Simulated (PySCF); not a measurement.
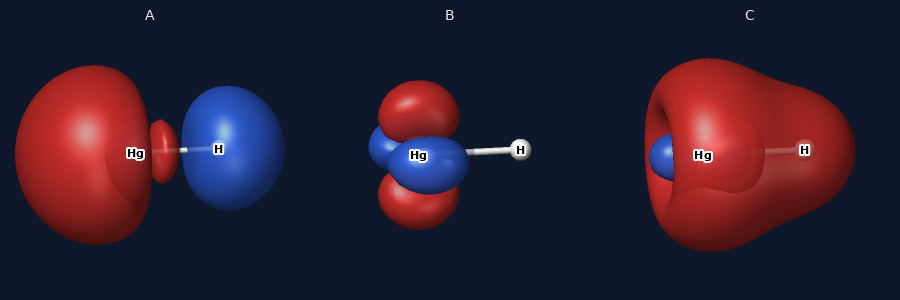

HgH (charge +1). Three frontier orbitals, each drawn at the value that holds 80 % of its norm (red and blue are the two phases), in no order; of a degenerate pair one member is drawn.

Core potentials replace the inner electrons of Hg.

Level of theory: PBE0/def2-TZVP, non-relativistic Hamiltonian with scalar-relativistic core potentials where named, at a bond length of 1.605 Å (PySCF 2.14.0).

Name the orbitals and rank them from lowest to highest energy.

Answer. Orbital B: δ, occupied, −20.47 eV; almost wholly on Hg.
Orbital C: σ, occupied, −16.91 eV; mainly on Hg (75 %).
Orbital A: σ, empty, −10.30 eV; mainly on Hg (70 %).
